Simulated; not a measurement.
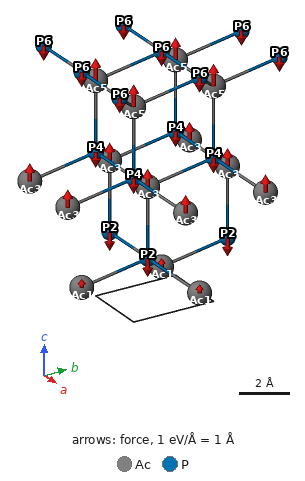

Starting geometry of a slab of composition AcP (cut from the F-43m phase) with the computed forces as red arrows. A ball-and-stick model of the cell of the calculation, outlined in the plane, without the vacuum, seen slightly off an axis.

The slab is the (1 1 1) face of AcP.

Level of theory: DFT r2SCAN, scalar-relativistic, plane waves, PAW. Set-up: plane-wave cutoff 600 eV; k-point mesh 6 × 6 × 1; occupations gaussian; smearing width 0.05 eV; no spin polarisation; dipole correction; atoms relaxed in a fixed cell; force threshold 0.02 eV/Å; at most 60 steps.

Q: Is this structure relaxed? If not, where do the atoms go?

A: It isn't relaxed: the largest force vector, on Ac5, is 0.93 eV/Å. The final displacements follow the starting forces only in part (cosine between the two patterns 0.56). The largest move relative to the structure's centre is that of P6, 0.47 Å along the normal (−c). By element the largest moves are P 0.47 Å, Ac 0.29 Å. The lattice vectors keep their values. Near-neighbour distances that change, for instance: P2–Ac3 2.977 → 3.125 Å, Ac5–P6 2.977 → 2.853 Å, P4–Ac5 2.977 → 3.071 Å, Ac3–P4 2.977 → 2.899 Å. Among the angles between lasting bonds that change: P4–Ac5–P6 109.5° → 100.3°, Ac5–P6–Ac5 109.5° → 116.9°, P6–Ac5–P6 109.5° → 116.9°. The energy falls by 0.232 eV per cell of the calculation in 4 geometry steps. The largest force component goes from 0.93 to 0.014 eV/Å.

Run time: the r2SCAN relaxation behind this (6 atoms in its input) needed 3.6 min (wall time) on 2 threads of Arm Neoverse V2, with a peak memory of 3.1 GiB. Command: `dft run input.yaml --threads 2 --pin off --max-ram 5632MiB --backend cpu --events-out ev --progress --plain --runs-dir out`. The host was shared, so the time is rough. The program was a development build.
